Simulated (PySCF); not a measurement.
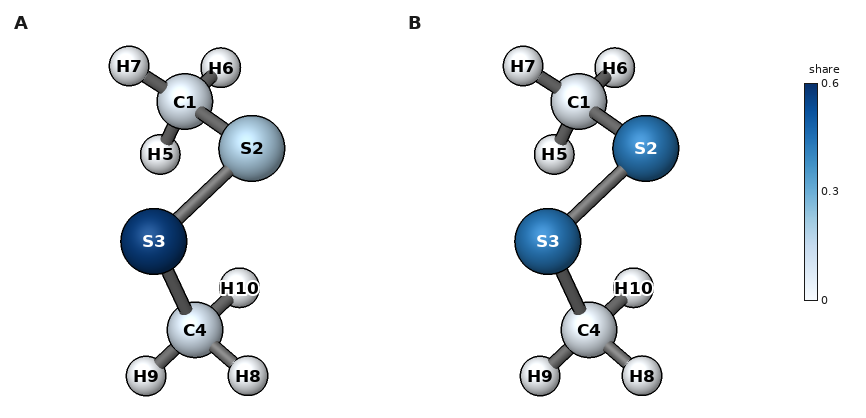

Each panel colours the atoms by their Löwdin share in one orbital (up to four of the largest shares; other atoms are shown as zero). Geometry: a frame of a GFN2-xTB molecular-dynamics simulation, not a minimum. Level of theory: PBE0/def2-SVPD (PySCF 2.14.0).

### The panels show the HOMO, LUMO, in some order. Which is which?

A: HOMO, −6.78 eV; S3 0.57, S2 0.19, C4 0.09, C1 0.07
B: LUMO, −0.81 eV; S3 0.44, S2 0.43, C4 0.05, C1 0.04

Cost: the TDDFT PBE0/def2-SVPD run behind this (10 atoms in its input) took 5.2 s (wall time) on one thread of AMD EPYC 9R14, with a peak memory of 0.59 GiB. The host was shared, so the time is rough.
